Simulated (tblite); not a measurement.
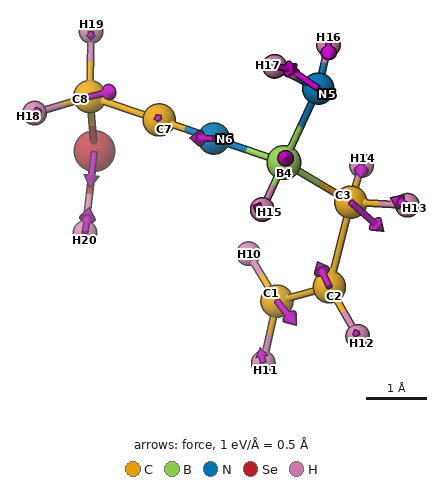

Starting geometry of C5H11BN2Se with the computed forces as purple arrows. A ball-and-stick model, seen at a tilt.

The calculation used GFN2-xTB geometry optimisation, gas phase (tblite). 

Question: Is this structure relaxed? If not, where do the atoms go?

Answer: It isn't relaxed: the largest force vector, on a C atom, is 1.82 eV/Å. The final displacements have little in common with the starting forces (cosine between the two patterns 0.11). After 182 geometry steps the energy has fallen by 12.9 kcal/mol. An H atom moves most after the best rigid fit: 1.86 Å. Largest moves by element: H 1.86 Å, C 0.83 Å, Se 0.75 Å, N 0.62 Å, B 0.35 Å. Near-neighbour distances that change, for instance: B–N 1.484 → 1.563 Å, C–Se 1.939 → 2.015 Å, B–N 1.544 → 1.472 Å, H–Se 1.540 → 1.471 Å. Bond angles that change, for instance: B–N–C 179.5° → 159.0°, B–N–H 107.7° → 118.2°, C–B–N 110.6° → 102.9°. Among other motions, groups turn about C–C by about 50°, B–C by about 40°, C–Se by about 25°.

Run time: the GFN2-xTB geometry optimisation behind this (20 atoms in its input) took 2 s on one thread of Intel Xeon at 2.7 GHz, with a peak memory of 0.18 GiB. The host was shared with other jobs.
